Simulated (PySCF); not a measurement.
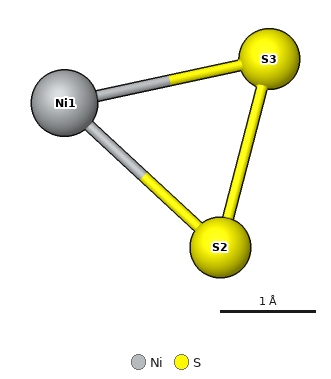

Figure 1. The structure (ball-and-stick view, seen at a tilt; atoms are numbered from 1 in the order of the input). Sticks mark near contacts. Bond lengths as drawn: Ni–S 2.24 to 2.30 Å and S–S 2.16 Å.

NiS2 (charge −1): frequency calculation

- system: NiS2, charge −1, multiplicity 4
- method: UKS-based B3LYP, Ni def2-SVPD, S def2-SVPD; non-relativistic Hamiltonian; density fitting (PySCF 2.14.0)

Input:
```python
from pyscf import gto, scf, dft
mol = gto.M(atom='''
Ni     0.015690     0.000006    -1.045812
S      1.065938    -0.000030     0.929678
S     -1.094370     0.000020     0.965396''',
    basis={'Ni': 'def2-SVPD', 'S': 'def2-SVPD'},
    charge=-1, spin=3)
mf = dft.UKS(mol, xc='B3LYP')
mf.grids.atom_grid = (75, 302)
aux = {'Ni': 'def2-universal-JKFIT', 'S': 'def2-universal-JKFIT'}
mf = mf.density_fit(auxbasis=aux)
mf.conv_tol = 1e-09
mf.diis_space = 10
mf.max_cycle = 60
mf.verbose = 4
mf.kernel()
```

The script is an equivalent of the set-up of the self-consistent field. The run itself was carried out by a driver, which started from the orbitals of the step before it where there was one and computed the further properties.

Launched with:
```bash
OMP_NUM_THREADS=4 python axn.py task.json out
```

Output:
```
init E= -2304.39739720693
  alpha nocc = 32  HOMO = 0.000510016285869774  LUMO = 0.118808577907759
  beta  nocc = 29  HOMO = -0.0285548437422687  LUMO = 0.0607242281437162
  HOMO = 0.00051001628587  LUMO = 0.0607242281437  gap/eV = 1.63851
cycle= 1 E= -2304.39739720649  delta_E= 4.47e-10  |g|= 3.63e-05  |ddm|= 4.2e-05
  alpha nocc = 32  HOMO = 0.000504332008269159  LUMO = 0.118807823409921
  beta  nocc = 29  HOMO = -0.0285559778159303  LUMO = 0.0607121854376931
  HOMO = 0.000504332008269  LUMO = 0.0607121854377  gap/eV = 1.63834
cycle= 2 E= -2304.39739719528  delta_E= 1.12e-08  |g|= 0.000179  |ddm|= 0.00021
  alpha nocc = 32  HOMO = 0.000509074529404074  LUMO = 0.118808577809727
  beta  nocc = 29  HOMO = -0.0285548358247079  LUMO = 0.0607224632683686
  HOMO = 0.000509074529404  LUMO = 0.0607224632684  gap/eV = 1.63849
cycle= 3 E= -2304.39739720697  delta_E= -1.17e-08  |g|= 9.84e-07  |ddm|= 0.000174
  alpha nocc = 32  HOMO = 0.000509073627623202  LUMO = 0.118808528137111
  beta  nocc = 29  HOMO = -0.0285549443180466  LUMO = 0.0607224750503296
  HOMO = 0.000509073627623  LUMO = 0.0607224750503  gap/eV = 1.63849
cycle= 4 E= -2304.39739720697  delta_E= 6.37e-12  |g|= 7.71e-07  |ddm|= 2.42e-06
  alpha nocc = 32  HOMO = 0.000509050930250332  LUMO = 0.118808570621768
  beta  nocc = 29  HOMO = -0.0285548578570411  LUMO = 0.0607225572970684
  HOMO = 0.00050905093025  LUMO = 0.0607225572971  gap/eV = 1.63849
Extra cycle  E= -2304.39739720698  delta_E= -1.55e-11  |g|= 1.11e-06  |ddm|= 3.92e-06
converged SCF energy = -2304.39739720698  <S^2> = 3.7652777  2S+1 = 4.0076316
```

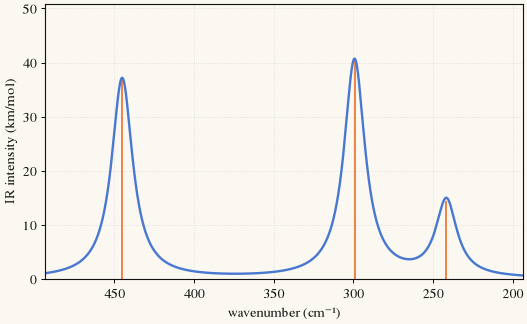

Figure 2. Harmonic infrared spectrum, unscaled: sticks (degenerate modes added up, dark ones marked on the axis) with a Lorentzian envelope of 16 cm⁻¹ full width, scaled to the tallest stick. 3 modes from 242 to 445 cm⁻¹, none imaginary. The strongest line is at 299 cm⁻¹ (41 km/mol). All modes, in cm⁻¹ (km/mol): 242 (14.3), 299 (41), 445 (37).

Key numbers:

| quantity | value |
| --- | --- |
| outcome | converged |
| total energy | −2304.397397 hartree |
| ⟨S²⟩ | 3.765 |
| zero-point energy | 0.002246 hartree |
| wavenumbers, lowest and highest | 242 and 445 cm⁻¹ |
| hardware | 4 threads of Intel Xeon @ 2.70GHz, 189 GiB of memory available, shared host |
| wall time | 2.6 min (CPU time 6 min) |
| peak memory | 0.91 GiB |

Notes:

The highest filled orbital lies above zero: either the extra electron isn't bound at this level, or the self-interaction error of the functional lifts the level.
